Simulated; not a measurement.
# Charge states of Ga_C in C

Ga on a C site (Ga_C) in C (Fd3̄m), in a supercell of 128 atoms, by PBEsol. Formation energies are given with chemical potentials of the pure elements. Each straight piece belongs to one charge state, whose charge is the slope; dots mark the transition levels.

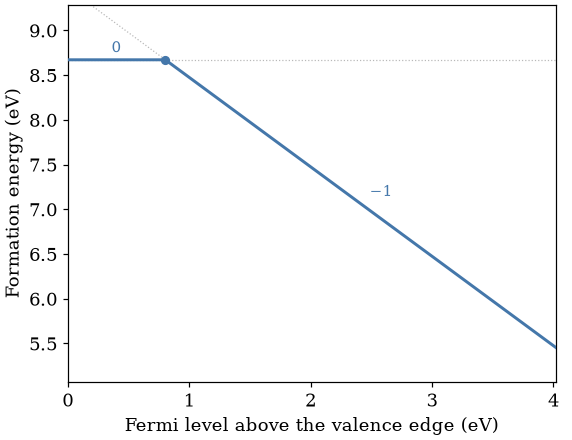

As the Fermi level rises through the gap, the lowest state goes 0 → −1. The transition level is ε(0/−1) = 0.80 eV, counted from the valence edge.

| charge state | formation energy at the valence edge (eV) | at the conduction edge (eV) |
| --- | --- | --- |
| 0 | 8.67 | 8.67 |
| −1 | 9.47 | 5.46 |

Charge states from +1 to −2 were run. In charge states +1 and −2 carriers would sit in a band of the host, so they are left out. The corrections for finite cell size reach 0.19 eV. PBEsol gives a gap of 4.02 eV, probably less than the measured one, and it can misplace deep levels by an eV or more. Ga is taken from the pure element. If one of its compounds is more stable under these conditions, the defect costs more, by the same amount in every charge state.

Unless a measurement is named, the values are calculated.

Wall times in the study that this comes from, which may hold more runs than are used here, all on 8 threads of Arm Neoverse V2, shared host:

| run | level | formula | atoms | charge | k-mesh | cutoff | runs | wall time |
| --- | --- | --- | --- | --- | --- | --- | --- | --- |
| relaxation of atoms | PBEsol, spin-polarised | GaC127 | 128 | -2 | 1×1×1 | 420 eV | 1 | 3.1 min |
| relaxation of atoms | PBEsol | GaC127 | 128 | -1 | 1×1×1 | 420 eV | 1 | 84 s |
| relaxation of atoms | PBEsol, spin-polarised | GaC127 | 128 | 0 | 1×1×1 | 420 eV | 1 | 4.9 min |
| relaxation of atoms | PBEsol | GaC127 | 128 | +1 | 1×1×1 | 420 eV | 1 | 2.8 min |
| relaxation of atoms | PBEsol, spin-polarised | GaC127 | 128 | +1 | 1×1×1 | 420 eV | 1 | 2.5 min |
| relaxation of atoms and bands | PBEsol | C | 2 | 0 | 4×4×4 | 420 eV | 1 | 1.1 s |
| SCF and fields at the nuclei, from a saved state | PBEsol, spin-polarised | GaC127 | 128 | -2 | 2×2×2 | 420 eV | 1 | 2.7 min |
| SCF, from a saved state | PBEsol, spin-polarised | GaC127 | 128 | 0 | 2×2×2 | 420 eV | 4 | 2.3 to 2.9 min each |
| SCF, from a saved state | PBEsol | GaC127 | 128 | -1 | 2×2×2 | 420 eV | 1 | 70 s |
| SCF and fields at the nuclei, from a saved state | PBEsol, spin-polarised | GaC127 | 128 | 0 | 2×2×2 | 420 eV | 1 | 2.8 min |
| SCF, from a saved state | PBEsol | GaC127 | 128 | +1 | 2×2×2 | 420 eV | 1 | 74 s |
| SCF and fields at the nuclei, from a saved state | PBEsol, spin-polarised | GaC127 | 128 | +1 | 2×2×2 | 420 eV | 1 | 2.8 min |
| SCF and bands | PBEsol | C | 2 | 0 | 8×8×8 | 420 eV | 1 | 0.72 s |
| place-levels (post-processing) | PBEsol | GaC127 | 128 | 0 | – | – | 1 | 0.85 s |

Each time is that of one step. Some steps read the files of earlier runs, which need not all be listed here.
